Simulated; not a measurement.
```sh
dft run in.yaml --threads 2 --pin off --events-out ev --progress --plain --max-ram 4352MiB
```

```yaml
crystal:
  periodic: [false, false, false]
  atoms:
    - {symbol: C, position_ang: [-0.125245, 0.123542, -0.086895]}
    - {symbol: Si, position_ang: [-0.133545, 1.737207, -0.904269]}
    - {symbol: O, position_ang: [0.125472, -0.253800, 1.176937]}
    - {symbol: H, position_ang: [-0.804203, -0.515271, -0.691663]}
    - {symbol: H, position_ang: [0.858792, 0.121063, -0.779383]}
    - {symbol: H, position_ang: [0.078731, -1.212740, 1.285273]}
basis:
  gaussian: {orbitals: def2-TZVPP}
total_charge: 1
hamiltonian: {xc: r2scan, dispersion: d4}
```

What structure does this define?

The species is CH3OSi(+). This geometry has C1 symmetry. Coordination, clear cases only: 1 O bent.

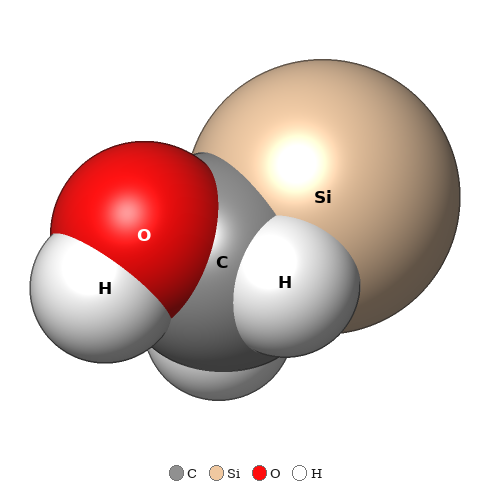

Timing: the r2SCAN-D4/def2-TZVPP run behind this (6 atoms in its input) took 2.5 s of wall time on 2 threads of Arm Neoverse V2. The host was shared with other jobs. The program was a development build.
